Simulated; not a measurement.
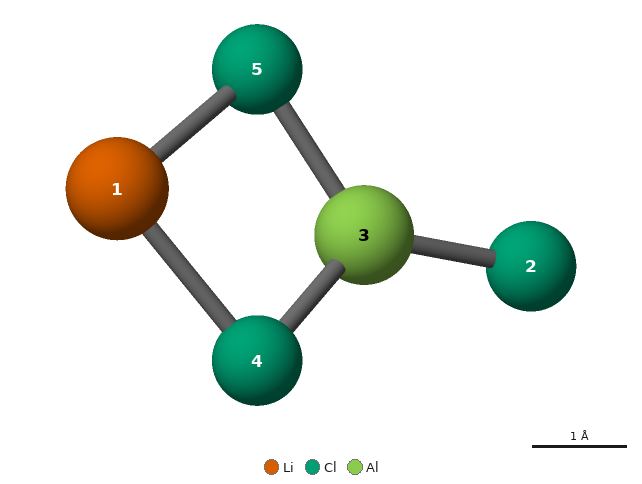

Numbered structure. State: charge +1, singlet. Computed geometry: PBE0-D4/def2-TZVP optimisation.

Describe the coordination of atom 3.

Answer. Al3 has 3 neighbours (Cl2 at 2.02, Cl4 at 2.11, Cl5 at 2.11 Å); the arrangement is trigonal planar.

Describe the coordination of atom 1.

Answer. Li1 has 2 neighbours (Cl4 at 2.38, Cl5 at 2.38 Å); the arrangement is bent.

How are the neighbours of atom 4 arranged?

Answer. Cl4 has 2 neighbours (Li1 at 2.38, Al3 at 2.11 Å); the arrangement is bent.

What is the dihedral angle Cl2–Al3–Cl4–Li1?

Answer. 180° in size, that is anti.

Timing: a run of the PBE0-D4/def2-TZVP relaxation behind this (5 atoms in its input) took 12 s on 4 threads of Arm Neoverse V2. The host was shared with other jobs. The program was a development build.
